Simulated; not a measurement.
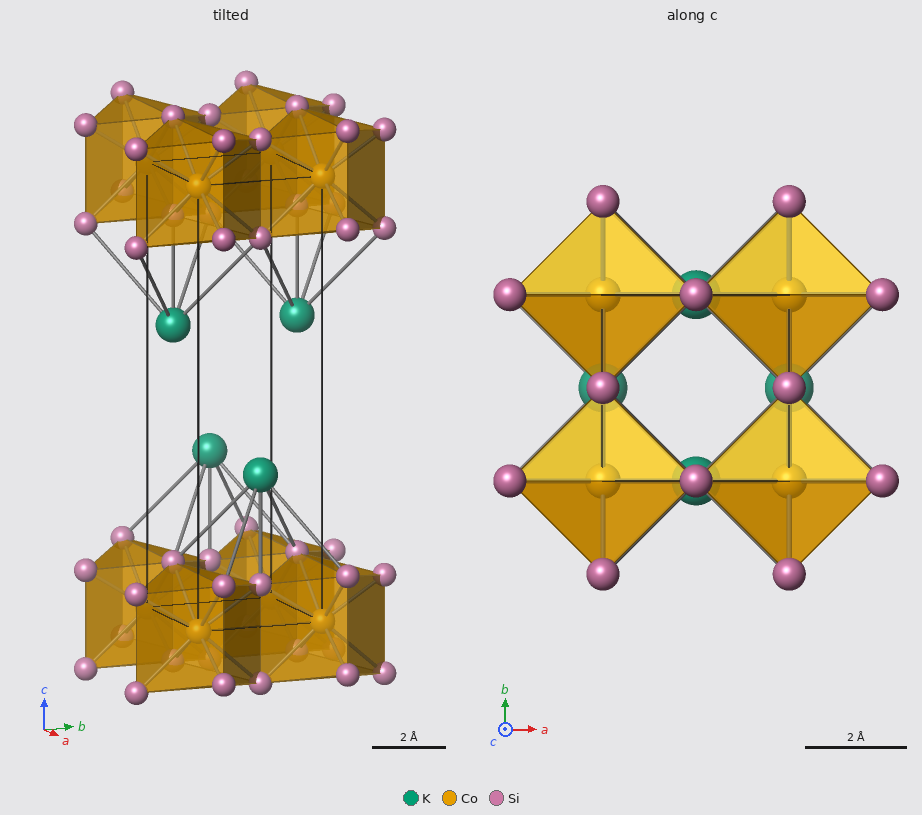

A polyhedral rendering, viewed slightly off an axis and along the c axis. Thin lines show the conventional unit cell, with boundary atoms drawn in all their periodic places. Some neighbours outside the box are added. Cell: a = 3.70 Å, b = 3.70 Å, c = 12.53 Å, α = 90.00°, β = 90.00°, γ = 90.00°.

The structure was taken from a structure type filled with these elements by a generator (whether the compound takes this form wasn't checked). Earlier steps of the study, as a rule a relaxation of our own, may have changed the cell and positions, so they can lie some per cent off the listed ones. A calculation with the program used it as input.

Q: Caption:

A: It has the composition K2CoSi4. Its lattice is primitive tetragonal, its space group P-4m2 (No. 115). The cell comprises 1 formula unit: 2 K, 1 Co, 4 Si. The polyhedra are CoSi8 cubes; they share edges. Co is coordinated by eight Si in a distorted cubic arrangement at about 2.2 to 2.4 Å. The bonds build K2CoSi4 layers parallel to (001).

All computed values are from the program, DFT PBE+D3(BJ), scalar-relativistic, plane waves, PAW. Settings: an energy cutoff of 420 eV, k-points on a 10×10×4 grid, Gaussian smearing of 0.1 eV, no spin polarisation (a spin-restricted run, not always the ground state).

Q: Is the electronic structure metallic or gapped?

A: A metal: bands cross the Fermi level.

Q: List the Bader charges.

A: K +0.45 e; Co -1.06 e; Si -0.12 to +0.23 e.

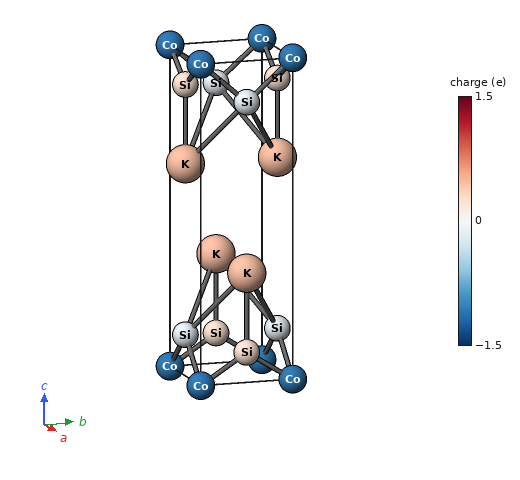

The atoms coloured by those charges. The run's cell of 7 atoms is drawn.

Q: Is this the optimised geometry for these settings?

A: Yes. The largest force is 0.01 eV/Å. The pressure is 0.0 GPa, close to zero.

The PBE+D3(BJ) single point behind this (7 atoms in its input) needed 6.1 min on one thread of Intel Xeon at 2.5 GHz (Skylake/Cascade Lake), with a peak memory of 0.85 GiB. Command: `dft run input.yaml --threads 1 --pin off --max-ram 2560MiB --backend cpu --events-out ev --progress --plain --runs-dir out`. The host was shared, so the time is rough. The program was a development build.
